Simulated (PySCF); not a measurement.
## NMR shielding calculation of C7H14Si

The run: NMR shielding calculation of C7H14Si, SMILES C=C1CCCC[C@@H]1[SiH3]. Method and program: GIAO KT3/pcSseg-1 NMR shielding, non-relativistic, IEF-PCM chloroform (PySCF 2.14.0).

The geometry comes from this level: GFN2-xTB. Figures and captions count atoms from 1; the log counts them from 0 in places.

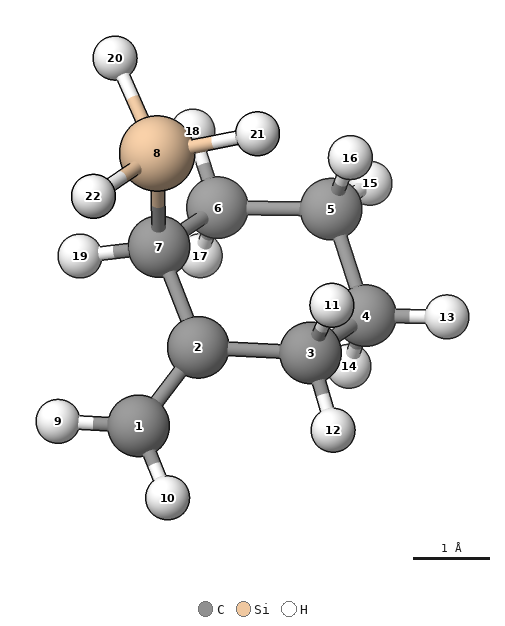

Fig. 1: The structure as given in the input (ball-and-stick view, seen at a tilt; atoms are numbered from 1 in the order of the input).

## The input
```
{"job": {"xc": "KT3", "basis": "pcSseg-1", "solvent": "chloroform", "kind": "nmr", "pop": true}, "charge": 0, "multiplicity": 1}
C      1.290807     1.985074    -0.788344
C      0.590480     0.997914    -0.250668
C     -0.388246     1.225353     0.863810
C     -1.752796     0.630331     0.515692
C     -1.612790    -0.849416     0.178275
C     -0.651943    -1.031611    -0.989538
C      0.724910    -0.423984    -0.698695
Si     1.758209    -1.443478     0.550304
H      1.993952     1.815322    -1.587179
H      1.195595     3.003354    -0.449291
H     -0.013026     0.742940     1.771283
H     -0.484664     2.293740     1.066487
H     -2.440209     0.763916     1.354063
H     -2.166678     1.161122    -0.345470
H     -2.589548    -1.265344    -0.080893
H     -1.239596    -1.390718     1.050206
H     -1.076143    -0.539781    -1.871055
H     -0.546026    -2.093747    -1.224430
H      1.294288    -0.432141    -1.636442
H      1.879278    -2.805581     0.024482
H      1.150541    -1.510467     1.881360
H      3.073195    -0.813411     0.665195
```

The first line tells a small driver script what to run in PySCF; the rest is the geometry in Å.

Command:
```bash
OMP_NUM_THREADS=1 python <driver script> task.json out
```

## What the program printed
```
coarse grid: 17912 points
cycle   1  E = -571.3125270874  dE =  5.774e-01  |g| = 5.868e-01  |ddm| = 4.251e+00
cycle   2  E = -571.1963677142  dE =  1.162e-01  |g| = 8.748e-01  |ddm| = 1.664e+00
cycle   3  E = -571.4118422996  dE = -2.155e-01  |g| = 1.348e-01  |ddm| = 1.138e+00
cycle   4  E = -571.4150562270  dE = -3.214e-03  |g| = 7.054e-02  |ddm| = 1.994e-01
cycle   5  E = -571.4163881655  dE = -1.332e-03  |g| = 1.119e-02  |ddm| = 6.880e-02
cycle   6  E = -571.4164174573  dE = -2.929e-05  |g| = 4.387e-03  |ddm| = 1.468e-02
cycle   7  E = -571.4164223561  dE = -4.899e-06  |g| = 7.565e-04  |ddm| = 5.168e-03
final grid: 165592 points
cycle   8  E = -571.4332064681  dE = -2.772e-04  |g| = 1.072e-02  |ddm| = 7.034e-02
cycle   9  E = -571.4331999569  dE =  6.511e-06  |g| = 9.036e-03  |ddm| = 1.398e-02
cycle  10  E = -571.4332117316  dE = -1.177e-05  |g| = 4.519e-03  |ddm| = 1.294e-02
cycle  11  E = -571.4332168876  dE = -5.156e-06  |g| = 1.060e-03  |ddm| = 5.126e-03
cycle  12  E = -571.4332171974  dE = -3.098e-07  |g| = 1.896e-04  |ddm| = 1.119e-03
cycle  13  E = -571.4332172059  dE = -8.525e-09  |g| = 5.650e-05  |ddm| = 2.522e-04
cycle  14  E = -571.4332172068  dE = -9.579e-10  |g| = 1.459e-05  |ddm| = 9.259e-05
```

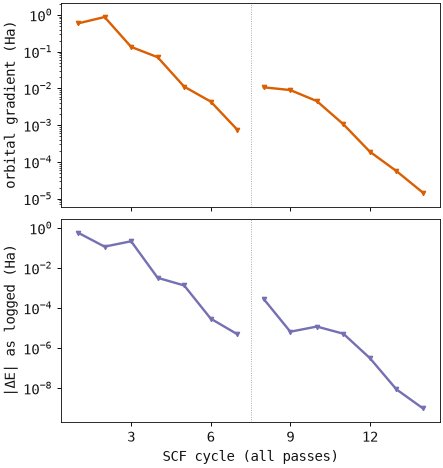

Fig. 2: Convergence of the self-consistent field: orbital gradient and size of the energy change against the SCF cycle. The dotted line marks the change from a coarse to the final integration grid. The first 7 cycles use a coarse grid, the final grid takes over at cycle 8, and the field converges after 14 cycles in all.

```
converged SCF energy = -571.4332172068

GIAO shielding tensors (ppm)
atom      isotropic    diamagn.    paramagn.     s11        s22        s33       span
  0 C       83.930     250.652    -166.722     -0.477    113.202    139.066    139.542
  1 C       36.359     262.182    -225.823    -72.778     22.729    159.126    231.905
  2 C      147.879     247.283     -99.403    140.396    146.385    156.858     16.462
  3 C      149.911     247.838     -97.927    144.831    148.550    156.351     11.520
  4 C      156.171     249.055     -92.885    150.774    157.862    159.876      9.102
  5 C      148.647     247.272     -98.624    142.178    148.588    155.177     12.999
  6 C      148.678     249.854    -101.176    141.522    143.510    161.003     19.481
  7 Si     427.767     882.521    -454.754    384.048    416.587    482.667     98.619
  8 H       26.958      32.142      -5.185     23.986     25.622     31.265      7.279
  9 H       26.999      31.346      -4.347     24.080     25.533     31.384      7.304
 10 H       29.169      31.398      -2.229     26.224     28.214     33.069      6.845
 11 H       29.536      31.499      -1.963     25.435     28.511     34.661      9.226
 12 H       29.702      29.294       0.409     25.137     27.865     36.105     10.968
 13 H       30.321      30.961      -0.641     26.668     28.755     35.539      8.871
 14 H       30.025      29.409       0.616     25.440     27.925     36.711     11.271
 15 H       29.970      31.948      -1.978     26.713     29.056     34.140      7.427
 16 H       29.829      31.530      -1.701     25.650     28.479     35.358      9.708
 17 H       29.625      31.182      -1.557     25.407     28.218     35.250      9.843
 18 H       29.110      33.603      -4.493     26.389     27.345     33.596      7.206
 19 H       28.033      30.043      -2.009     24.847     25.826     33.427      8.580
 20 H       27.477      30.257      -2.780     23.809     27.500     31.122      7.313
 21 H       28.287      30.019      -1.733     24.984     26.531     33.346      8.363
```

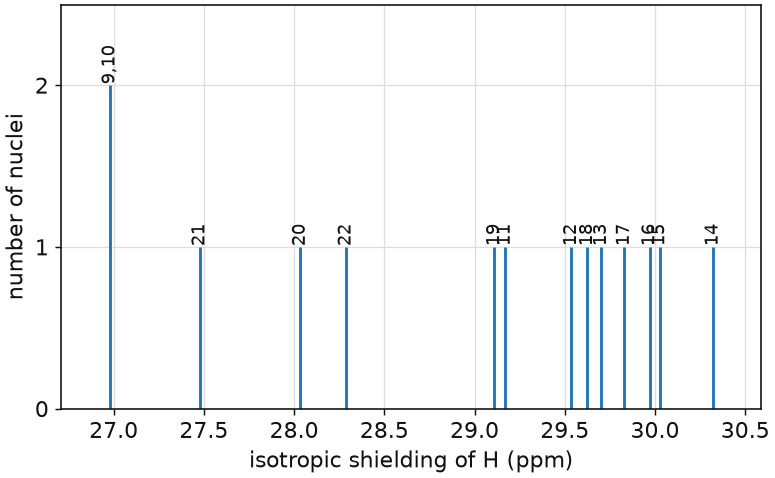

Fig. 3: Isotropic shieldings of the hydrogen nuclei in this fixed geometry, labelled by atom number; shielding grows to the right, so chemical shift grows to the left. The least shielded is H9 (27.0 ppm), the most shielded H14 (30.3 ppm).

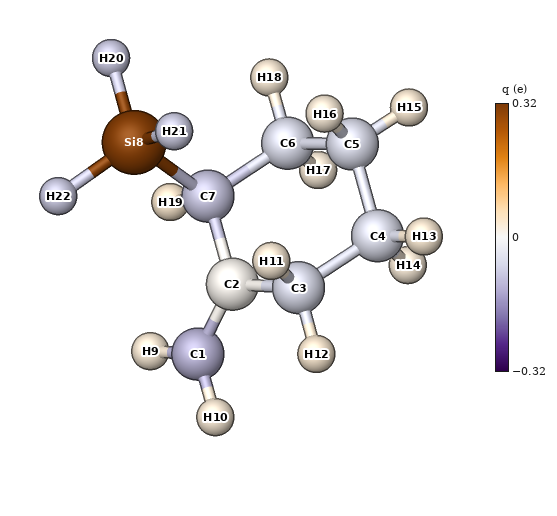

Fig. 4: Hirshfeld charges, as the colour of each atom (ball-and-stick view, seen on its broad side; atoms are numbered from 1 in the order of the input). By element: C −0.11 to +0.01, Si +0.31 and H −0.08 to +0.04 e.

## Summary

- outcome: converged
- total energy: −571.433217 hartree
- HOMO: −5.77 eV
- LUMO: −0.62 eV
- dipole moment: 0.88 D
- isotropic shielding, C: 36.4 to 156.2 ppm
- isotropic shielding, Si: 427.8 ppm
- isotropic shielding, H: 27.0 to 30.3 ppm
- hardware: 1 CPU thread, shared host
- wall time: 29 s
- peak memory: 0.96 GiB

Hardware: one thread of Arm Neoverse V2. The machine was shared with other jobs.
